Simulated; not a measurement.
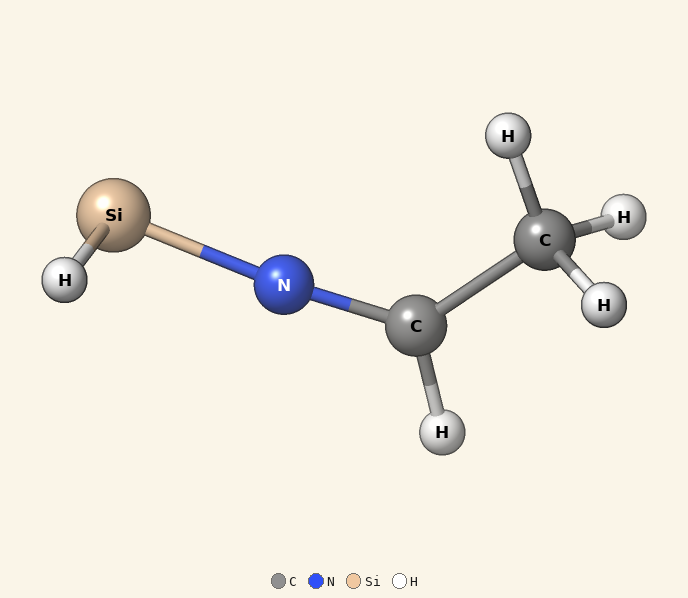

The picture shows a molecular structure as a ball-and-stick model. Every bond is drawn as one stick, whatever its order.

Which formula does it have?

Answer. C2H5NSi, 9 atoms: 2 carbon, 5 hydrogen, 1 nitrogen and 1 silicon.

Count the bonded pairs by element.

Answer. 4 C–H, 1 C–C, 1 C–N, 1 Si–H, 1 N–Si. Sticks follow a distance rule.

The parts below concern this one geometry. Atoms keep their numbers from picture to picture. The geometry was computed by an optimisation with PBE0-D4/def2-TZVP. No frequency run is at hand to confirm it as a minimum.

Shape

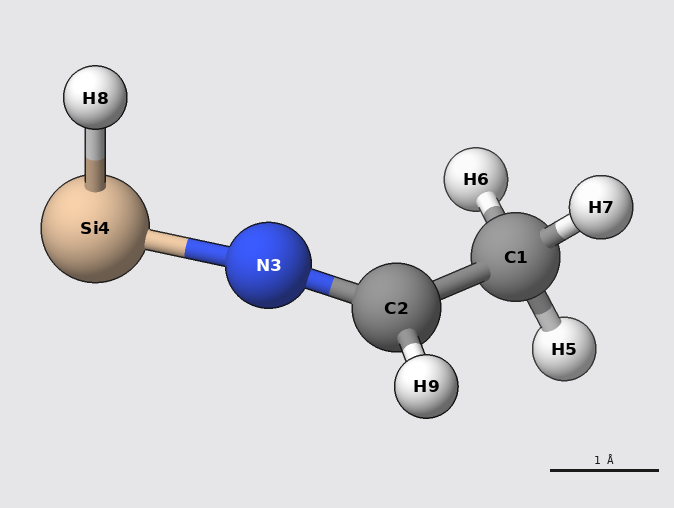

The atoms are numbered. No frequency run is at hand to confirm it as a minimum.

Give these bond angles: C2–C1–H5, C2–C1–H6, C2–C1–H7, C1–C2–N3, C1–C2–H9, N3–C2–H9, C2–N3–Si4, N3–Si4–H8.

```csv
angle,degrees
C2–C1–H5,110.0
C2–C1–H6,110.9
C2–C1–H7,110.1
C1–C2–N3,124.6
C1–C2–H9,116.1
N3–C2–H9,119.3
C2–N3–Si4,171.2
N3–Si4–H8,93.5
```

Electronic properties

No frequency run is at hand to confirm it as a minimum. Method: RKS PBE0-D4/def2-TZVPP.

Computed properties:

- HOMO energy (Kohn–Sham orbital): −6.23 eV
- LUMO energy (Kohn–Sham orbital): −1.36 eV
- HOMO–LUMO gap: 4.87 eV
- dispersion correction: −13.9 kJ/mol

Charges

The questions are on Mulliken charges. No frequency run is at hand to confirm it as a minimum. Level of theory: RKS PBE0-D4/def2-TZVP.

Which atom carries the highest charge (most positive or least negative)?

Answer. H5, H6, H7 (0.13 e).

And the lowest?

Answer. C1 (−0.30 e).

Give the Mulliken charges atom by atom.

```tsv
atom	value (e)
C1	−0.30
C2	−0.01
N3	−0.18
Si4	0.02
H5	0.13
H6	0.13
H7	0.13
H8	−0.04
H9	0.11
```

Dipole moment

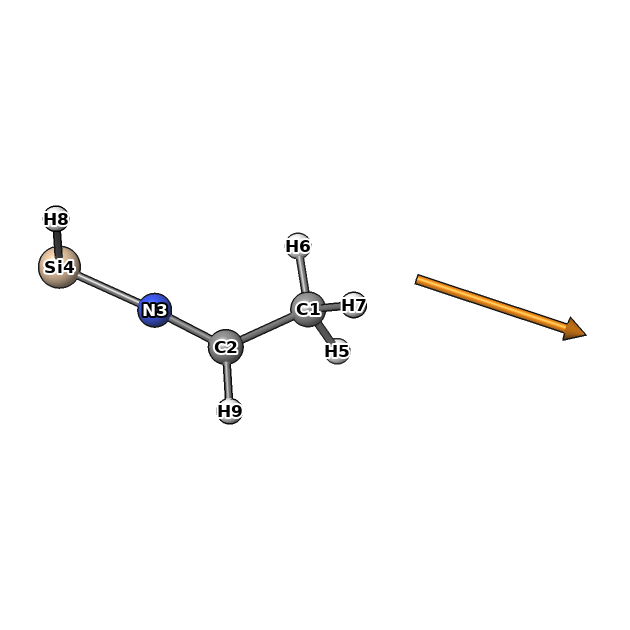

The arrow beside the molecule shows the direction of the dipole moment, from the negative to the positive end (its length means nothing). No frequency run is at hand to confirm it as a minimum. Method: RKS PBE0-D4/def2-TZVP.

How large is the dipole moment?

Answer. 2.68 D; it points from the side of H8 to the side of H7 (the outermost atoms at the two ends).

Mulliken values depend strongly on the basis set and can even reverse the polarity of a bond.

Wall-clock times with 9 atoms in the input: PBE0-D4/def2-TZVPP, 2.6 s; PBE0-D4/def2-TZVP, 30 s. They ran on 2 threads of Arm Neoverse V2. Launch command: `dft run in.yaml --threads 2 --pin off --events-out ev --progress --plain --max-ram 4352MiB`. Each time covers all that its run computed. The hosts were shared, and the program was a development build.
